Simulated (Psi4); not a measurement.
# CH2N (SMILES C=[N]) at CASSCF(9,9)/def2-SVP (density fitting, density fitting for correlation, nat orbs yes, sweep point 6)

What is the energy change on altering one bond length of CH2N at CASSCF(9,9)/def2-SVP (density fitting, density fitting for correlation, nat orbs yes, sweep point 6)? 

The calculation is run with Psi4 1.11.

2 further runs of the same task are left out: 1 that didn't finish, 1 set aside as unsound or not needed.

### Step 1. Starting point

The species is CH2N (4 atoms), meant as a doublet with charge 0. As SMILES, `C=[N]`. The shape is that of a PBE0-D4/def2-TZVP optimisation.

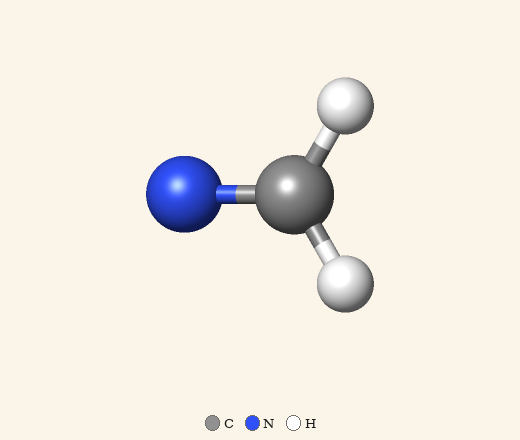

Viewed from a chosen angle; carbon grey, nitrogen blue, hydrogen white.

### Step 2. A single-point energy at CASSCF(9,9)/def2-SVP (density fitting, density fitting for correlation, nat orbs yes, sweep point 6)

The input, ch2n.py:

```python
import psi4

psi4.set_memory(1600000000)
psi4.set_num_threads(1)
psi4.core.set_output_file('output.dat', False)

molecule = psi4.geometry("""
0 2
C     -0.02570028    -0.02080588    -0.02734434
N      1.37447340     1.11185816     1.46219449
H     -1.64587587     0.92180840    -0.91995647
H      0.29712164    -2.01286068    -0.51487478
units bohr
symmetry c1
""")

psi4.set_options({
    'basis': 'def2-SVP',
    'reference': 'rohf',
    'puream': True,
    'scf_type': 'df',
    'restricted_docc': [3],
    'active': [9],
    'mcscf_type': 'df',
    'mcscf_maxiter': 80,
    'mcscf_r_convergence': 0.0001,
    'mcscf_e_convergence': 1e-06,
    'nat_orbs': True,
    'maxiter': 100,
})

e = psi4.energy("casscf")
print(f'casscf energy: {e:.10f} Eh')
```

Run with:

```bash
$ python ch2n.py
```

output.dat:

```text
[...]
  Running in c1 symmetry.
[...]
  Nuclear repulsion =   27.668170190289377
[...]
  Multiplicity = 2
[...]
  Nalpha       = 8
  Nbeta        = 7
[...]
    Number of basis functions: 38
[...]
   @DF-ROHF iter   1:   -93.28144805709798   -7.80848e-01   5.69813e-03 DIIS
[...]
   @DF-ROHF iter  11:   -93.34825469699634   -2.45848e-12   5.42044e-09 DIIS
[...]
    Orbital Energies [Eh]
    ---------------------
    Doubly Occupied:
       1A    -15.591260     2A    -11.290524     3A     -1.194099
       4A     -0.798078     5A     -0.639267     6A     -0.557761
       7A     -0.470384
    Singly Occupied:
       8A     -0.151391
[...]
Warning: iopen=0,opentype!=closed. Making iopen=1
[...]
      Warning! Maxstep = 0.59, scaling to 0.50
   @DF-MCSCF  2:    -93.429384988561   -4.1889e-02  4.79e-03  4.15e-06   12    1  TS
[...]
   @DF-MCSCF Final Energy:  -93.465373224115268
[...]
   ==> Energetics <==
    SCF energy =          -93.348254696996335
    Total MCSCF energy =  -93.465373224115268
[...]
 Multipole Moments:
 ------------------------------------------------------------------------------------
     Multipole            Electronic (a.u.)      Nuclear  (a.u.)        Total (a.u.)
 ------------------------------------------------------------------------------------
 L = 1.  Multiply by 2.5417464519 to convert [e a0] to [Debye]
 Dipole X            :          0.7351604           -1.2927458           -0.5575854
 Dipole Y            :          0.5946804           -1.0457387           -0.4510584
 Dipole Z            :          0.7820738           -1.3752480           -0.5931743
 Magnitude           :                                                    0.9307045
[...]
```

The script printed:

```text
casscf energy: -93.4653730928 Eh
```

It took 9.3 s on 1 thread of Intel Xeon at 2.70GHz, shared host; peak memory 0.19 GiB.

### Step 3. The distorted shape at the same level

The input, ch2n.py:

```python
import psi4

psi4.set_memory('1600 MB')
psi4.set_num_threads(1)
psi4.core.set_output_file('output.dat', False)

mol = psi4.geometry("""
0 2
C     -0.30573312    -0.24733680    -0.32525021
N      1.37447340     1.11185816     1.46219449
H     -1.92590871     0.69527748    -1.21786235
H      0.01708879    -2.23939160    -0.81278065
units au
symmetry c1
""")

psi4.set_options({
    'reference': 'rohf',
    'puream': True,
    'scf_type': 'df',
    'restricted_docc': [3],
    'active': [9],
    'mcscf_type': 'df',
    'mcscf_maxiter': 80,
    'mcscf_r_convergence': 0.0001,
    'mcscf_e_convergence': 1e-06,
    'nat_orbs': True,
    'maxiter': 100,
})

e_tot, wfn = psi4.energy('casscf/def2-SVP', molecule=mol, return_wfn=True)
print(f'casscf/def2-SVP energy: {e_tot:.10f} Eh')
```

Run with:

```bash
$ python ch2n.py
```

output.dat:

```text
[...]
  Running in c1 symmetry.
[...]
  Nuclear repulsion =   24.315271077650703
[...]
  Multiplicity = 2
[...]
  Nalpha       = 8
  Nbeta        = 7
[...]
    Number of basis functions: 38
[...]
   @DF-ROHF iter   1:   -93.23617650153282   -1.15474e+00   4.47635e-03 DIIS
[...]
   @DF-ROHF iter  12:   -93.28387432684691   -3.97904e-13   1.32950e-09 DIIS
[...]
    Orbital Energies [Eh]
    ---------------------
    Doubly Occupied:
       1A    -15.628540     2A    -11.331906     3A     -1.085449
       4A     -0.828713     5A     -0.630419     6A     -0.527755
       7A     -0.405045
    Singly Occupied:
       8A     -0.159571
[...]
Warning: iopen=0,opentype!=closed. Making iopen=1
[...]
      Warning! Maxstep = 0.63, scaling to 0.50
   @DF-MCSCF  2:    -93.399247828865   -5.1095e-02  6.09e-03  0.00e+00   12    1  TS
[...]
   @DF-MCSCF Final Energy:  -93.429412580773715
[...]
   ==> Energetics <==
    SCF energy =          -93.283874326846927
    Total MCSCF energy =  -93.429412580773715
[...]
 Multipole Moments:
 ------------------------------------------------------------------------------------
     Multipole            Electronic (a.u.)      Nuclear  (a.u.)        Total (a.u.)
 ------------------------------------------------------------------------------------
 L = 1.  Multiply by 2.5417464519 to convert [e a0] to [Debye]
 Dipole X            :          0.8784196           -1.4318195           -0.5533999
 Dipole Y            :          0.7105698           -1.1582416           -0.4476718
 Dipole Z            :          0.9344766           -1.5231981           -0.5887215
 Magnitude           :                                                    0.9237177
[...]
```

Standard output:

```text
casscf/def2-SVP energy: -93.4294125037 Eh
```

Run time: 12 s. Hardware: 1 thread of Intel Xeon at 2.70GHz, shared host; peak memory 0.19 GiB.

### Step 4. What came out

Level: CASSCF(9,9)/def2-SVP (density fitting, density fitting for correlation, nat orbs yes, sweep point 6).

| quantity | value |
| --- | --- |
| first shape: total energy | -93.46537 Eh |
| first shape: dipole moment (correlated density) | 2.37 D |
| distorted shape: total energy | -93.42941 Eh |
| distorted shape: dipole moment (correlated density) | 2.35 D |
| energy change with the C1–N2 bond stretched from 1.237 to 1.484 Å | 0.979 eV |

What this shows: With the C1–N2 bond stretched from 1.237 to 1.484 Å the energy rises by 0.98 eV (22.6 kcal/mol). The first shape isn't relaxed at this level, so the change isn't measured from a minimum.
